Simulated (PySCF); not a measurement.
H₁₁NOSi₄ (SMILES [SiH3]N[SiH2]O[SiH2][SiH3])

```tsv
atom	x (Å)	y (Å)	z (Å)
Si	-2.9036	-0.7000	-0.4251
N	-1.3718	-0.2149	0.2133
Si	-0.8095	1.3985	0.4611
O	0.7103	1.3000	1.0016
Si	2.2607	0.8275	0.8611
Si	2.3613	-1.1472	-0.3169
H	-2.8966	-2.1626	-0.3976
H	-4.0063	-0.1714	0.3864
H	-3.0151	-0.1717	-1.7848
H	-0.8533	-0.9281	0.6987
H	-1.5122	2.1078	1.5268
H	-0.8288	2.0905	-0.8238
H	2.9503	1.9629	0.2327
H	2.6896	0.7583	2.2639
H	1.8798	-2.3157	0.4386
H	3.7456	-1.4720	-0.6847
H	1.5927	-1.1499	-1.5684
```

Geometry: GFN2-xTB.

Computed with PBE0/pcSseg-1, SCF density, gas phase, non-relativistic (PySCF 2.14.0).

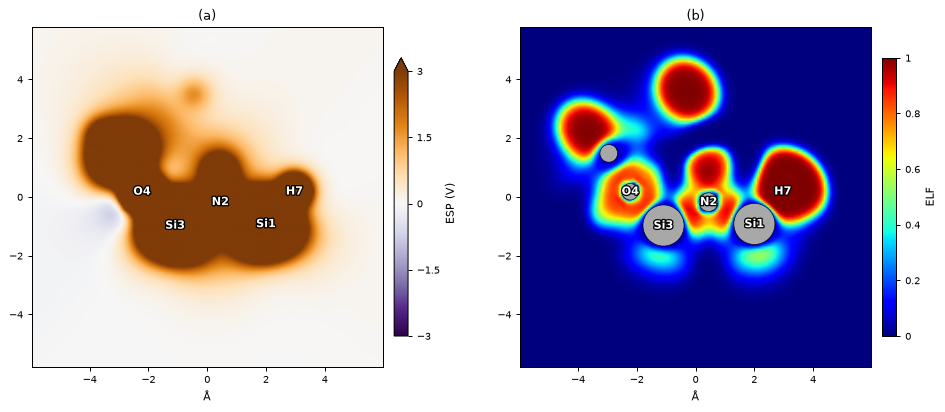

Figure 1. (a) molecular electrostatic potential; (b) electron localisation function on the plane of atoms N2, Si3 and O4. Grey discs cover the atomic cores in the ELF map.

Interpret the plot.

Atoms in the plane: Si, N, O and H.
Si–O (1.62 Å): the ELF peaks at about 0.85 between the atoms, as expected for a polar covalent bond.
Si–N (1.73 Å): the ELF peaks at about 0.90 between the atoms, as expected for a polar covalent bond.
Si–H (1.46 Å): the ELF climbs to about 1 towards the hydrogen, as it does in any bond to H.
The ELF also peaks beside O4, away from the bonds: lone-pair regions.
In this plane, outside the dense part of the molecule, the potential is most negative (−0.7 V) near O4.

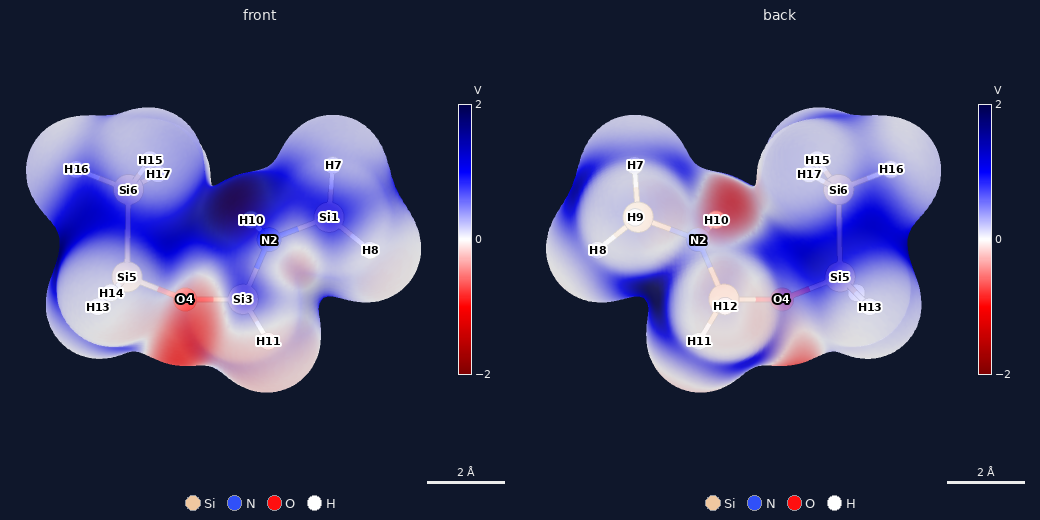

Figure 2. The electrostatic potential painted on the density surface at 0.002 e/bohr³, seen from the front and from behind; red is negative and blue positive.

Describe the electrostatic potential map.

The most negative region (about −0.8 V) lies over O4, the most positive (about +1.9 V) over Si1, Si3 and H10.

Time and hardware: the PBE0/pcSseg-1 NMR shielding run behind this (17 atoms in its input) took 43 s on one thread of Arm Neoverse V1, with a peak memory of 0.83 GiB. The host was shared with other jobs, which can slow a run.
